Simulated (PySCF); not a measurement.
**GeH2 (SMILES [GeH2]) at FCI/STO-6G (functionals set, moving atoms (1, 3))**

Aim: the energy along one coordinate of GeH2. 

The results are computed with PySCF 2.14.0.

### Step 1. The system as given

GeH2 has 3 atoms, charge 0, and is taken as a singlet. As SMILES, `[GeH2]`. Geometry: relaxed at PBE0-D4/def2-TZVP.

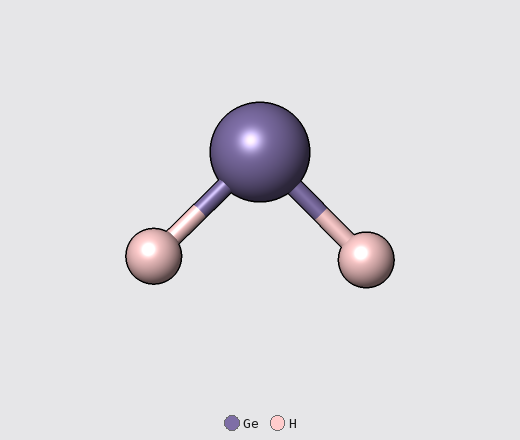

The structure, seen from a chosen angle (germanium purple, hydrogen pink).

### Step 2. The energy along one coordinate at FCI/STO-6G (functionals set, moving atoms (1, 3))

Input file curve.py:

```python
import numpy as np
from pyscf import cc, dft, gto, mcscf, mp, scf

symbols = ["Ge", "H", "H"]
xyz = np.array([
    [-0.570100, 0.405100, -0.263700],
    [0.783000, 0.743600, 0.509000],
    [-0.212900, -1.148700, -0.245300],
])
i, j, moving = 1, 0, [0, 2]
u = (xyz[j] - xyz[i]) / np.linalg.norm(xyz[j] - xyz[i])
r0 = np.linalg.norm(xyz[j] - xyz[i])
functionals = {"M06-L": "m06l", "HSE06": "hse06", "BLYP": "blyp"}

def stable(mf, dm=None):
    for _ in range(4):
        mf.kernel(dm)
        if not mf.converged:
            mf = mf.newton().run(mf.mo_coeff, mf.mo_occ).undo_soscf()
        mo, _, ok, _ = mf.stability(return_status=True)
        if ok:
            break
        dm = mf.make_rdm1(mo, mf.mo_occ)
    return mf

def value(obj):
    return obj.e_tot if obj.converged else float("nan")

def exact(mf):
    ci = mcscf.CASCI(mf, 11, (8, 8))
    ci.fix_spin_(ss=0)
    ci.fcisolver.max_cycle = 200
    return ci.kernel()[0], 0.0

cols = ["RHF", "UHF", "MP2", "CCSD", "CCSD(T)", "UMP2", "UCCSD", "UCCSD(T)", "M06-L", "HSE06", "BLYP", "FCI"]
rows, s2, dw = [], [], []
dm_r = None
distances = [1.2756, 1.3554, 1.4351, 1.5945, 1.6743, 2.0729, 3.9863, 4.7836]
for r in distances:
    x = xyz.copy()
    x[moving] += (r - r0) * u
    mol = gto.M(atom=list(zip(symbols, x)), basis="sto-6g", charge=0, spin=0, verbose=0)
    rhf = scf.RHF(mol).set(conv_tol=1e-10, max_cycle=200)
    rhf.kernel(dm_r)
    if not rhf.converged:
        rhf = rhf.newton().run(rhf.mo_coeff, rhf.mo_occ)
    dm_r = rhf.make_rdm1()
    uhf = stable(scf.UHF(mol).set(conv_tol=1e-9, max_cycle=200))
    e = [value(rhf), value(uhf)]
    for ref in (rhf, uhf):
        c = cc.CCSD(ref, frozen=9).set(max_cycle=120).run()
        e += [mp.MP2(ref, frozen=9).run().e_tot, value(c), c.e_tot + c.ccsd_t() if c.converged else float("nan")]
    for xc in functionals.values():
        e.append(value(stable(dft.UKS(mol, xc=xc).set(conv_tol=1e-8, max_cycle=80), uhf.make_rdm1())))
    e_ref, w = exact(rhf)
    rows.append(e + [e_ref])
    s2.append(uhf.spin_square()[0])
    dw.append(w)
    print(f"r = {r:.4f} A  " + "  ".join(f"{k} {v:.6f}" for k, v in zip(cols, rows[-1])) + f"  <S^2>(UHF) {s2[-1]:.3f}", flush=True)
rows = np.array(rows)
print("\nenergies relative to r = 1.5945 A, mEh")
print("r/A    " + "".join(f"{k:>10s}" for k in cols))
for r, row in zip(distances, rows):
    print(f"{r:<7.3f}" + "".join(f"{v:10.2f}" for v in (row - rows[3]) * 1000))
```

Started as:

```console
$ python curve.py
```

The program printed:

```text
r = 1.2756 A  RHF -2065.338157  UHF -2065.341211  MP2 -2065.368272  CCSD -2065.384993  CCSD(T) -2065.385185  UMP2 -2065.366778  UCCSD -2065.385003  UCCSD(T) -2065.385154  M06-L -2066.867954  HSE06 -2066.489737  BLYP -2066.634929  FCI -2065.385322  <S^2>(UHF) 0.339
r = 1.3554 A  RHF -2065.348550  UHF -2065.351139  MP2 -2065.379134  CCSD -2065.396353  CCSD(T) -2065.396531  UMP2 -2065.377343  UCCSD -2065.396358  UCCSD(T) -2065.396505  M06-L -2066.874800  HSE06 -2066.496358  BLYP -2066.640599  FCI -2065.396666  <S^2>(UHF) 0.314
r = 1.4351 A  RHF -2065.352795  UHF -2065.354994  MP2 -2065.384097  CCSD -2065.401955  CCSD(T) -2065.402122  UMP2 -2065.382097  UCCSD -2065.401956  UCCSD(T) -2065.402102  M06-L -2066.876810  HSE06 -2066.498129  BLYP -2066.641784  FCI -2065.402256  <S^2>(UHF) 0.291
r = 1.5945 A  RHF -2065.347107  UHF -2065.348713  MP2 -2065.380498  CCSD -2065.400111  CCSD(T) -2065.400270  UMP2 -2065.378267  UCCSD -2065.400105  UCCSD(T) -2065.400259  M06-L -2066.869872  HSE06 -2066.490730  BLYP -2066.634154  FCI -2065.400404  <S^2>(UHF) 0.252
r = 1.6743 A  RHF -2065.338918  UHF -2065.340303  MP2 -2065.373661  CCSD -2065.394427  CCSD(T) -2065.394586  UMP2 -2065.371377  UCCSD -2065.394418  UCCSD(T) -2065.394580  M06-L -2066.862349  HSE06 -2066.482998  BLYP -2066.626868  FCI -2065.394721  <S^2>(UHF) 0.236
r = 2.0729 A  RHF -2065.269591  UHF -2065.271281  MP2 -2065.314197  CCSD -2065.344161  CCSD(T) -2065.344356  UMP2 -2065.306339  UCCSD -2065.344105  UCCSD(T) -2065.344347  M06-L -2066.805079  HSE06 -2066.424185  BLYP -2066.573673  FCI -2065.344488  <S^2>(UHF) 0.304
r = 3.9863 A  RHF -2065.010980  UHF -2065.212484  MP2 -2065.186632  CCSD -2065.247097  CCSD(T) -2065.247906  UMP2 -2065.233328  UCCSD -2065.246869  UCCSD(T) -2065.246911  M06-L -2066.693579  HSE06 -2066.317282  BLYP -2066.456029  FCI -2065.246742  <S^2>(UHF) 1.002
r = 4.7836 A  RHF -2064.986671  UHF -2065.212379  MP2 -2065.233718  CCSD -2065.246808  CCSD(T) -2065.247681  UMP2 -2065.233217  UCCSD -2065.246735  UCCSD(T) -2065.246771  M06-L -2066.693928  HSE06 -2066.317130  BLYP -2066.455686  FCI -2065.246755  <S^2>(UHF) 1.003

energies relative to r = 1.5945 A, mEh
r/A           RHF       UHF       MP2      CCSD   CCSD(T)      UMP2     UCCSD  UCCSD(T)     M06-L     HSE06      BLYP       FCI
1.276        8.95      7.50     12.23     15.12     15.08     11.49     15.10     15.11      1.92      0.99     -0.78     15.08
1.355       -1.44     -2.43      1.36      3.76      3.74      0.92      3.75      3.75     -4.93     -5.63     -6.44      3.74
1.435       -5.69     -6.28     -3.60     -1.84     -1.85     -3.83     -1.85     -1.84     -6.94     -7.40     -7.63     -1.85
1.595        0.00      0.00      0.00      0.00      0.00      0.00      0.00      0.00      0.00      0.00      0.00      0.00
1.674        8.19      8.41      6.84      5.68      5.68      6.89      5.69      5.68      7.52      7.73      7.29      5.68
2.073       77.52     77.43     66.30     55.95     55.91     71.93     56.00     55.91     64.79     66.54     60.48     55.92
3.986      336.13    136.23    193.87    153.01    152.36    144.94    153.24    153.35    176.29    173.45    178.13    153.66
4.784      360.44    136.33    146.78    153.30    152.59    145.05    153.37    153.49    175.94    173.60    178.47    153.65
```

Run time: 5.4 min. Hardware: 1 thread of Intel Xeon 6975P-C (Granite Rapids), shared host; peak memory 0.24 GiB.

Energies in eV from each method's first point:

| distance (Å) | RHF | UHF | MP2 | CCSD | CCSD(T) | UMP2 | UCCSD | UCCSD(T) | M06-L | HSE06 | BLYP | FCI |
| --- | --- | --- | --- | --- | --- | --- | --- | --- | --- | --- | --- | --- |
| 1.276 | 0.00 | 0.00 | 0.00 | 0.00 | 0.00 | 0.00 | 0.00 | 0.00 | 0.00 | 0.00 | 0.00 | 0.00 |
| 1.355 | -0.28 | -0.27 | -0.30 | -0.31 | -0.31 | -0.29 | -0.31 | -0.31 | -0.19 | -0.18 | -0.15 | -0.31 |
| 1.435 | -0.40 | -0.38 | -0.43 | -0.46 | -0.46 | -0.42 | -0.46 | -0.46 | -0.24 | -0.23 | -0.19 | -0.46 |
| 1.595 | -0.24 | -0.20 | -0.33 | -0.41 | -0.41 | -0.31 | -0.41 | -0.41 | -0.05 | -0.03 | 0.02 | -0.41 |
| 1.674 | -0.02 | 0.02 | -0.15 | -0.26 | -0.26 | -0.13 | -0.26 | -0.26 | 0.15 | 0.18 | 0.22 | -0.26 |
| 2.073 | 1.87 | 1.90 | 1.47 | 1.11 | 1.11 | 1.64 | 1.11 | 1.11 | 1.71 | 1.78 | 1.67 | 1.11 |
| 3.986 | 8.90 | 3.50 | 4.94 | 3.75 | 3.74 | 3.63 | 3.76 | 3.76 | 4.74 | 4.69 | 4.87 | 3.77 |
| 4.784 | 9.56 | 3.51 | 3.66 | 3.76 | 3.74 | 3.63 | 3.76 | 3.77 | 4.74 | 4.70 | 4.88 | 3.77 |

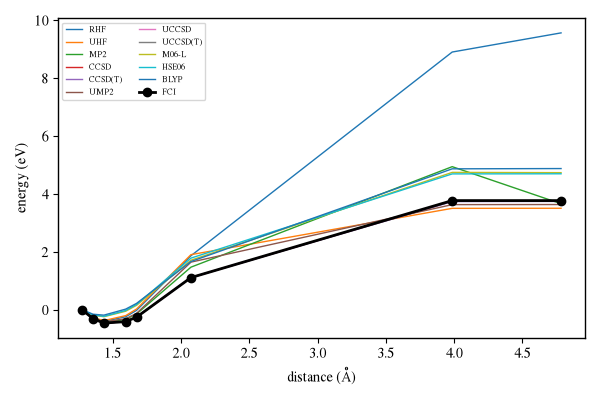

The curves of all methods.
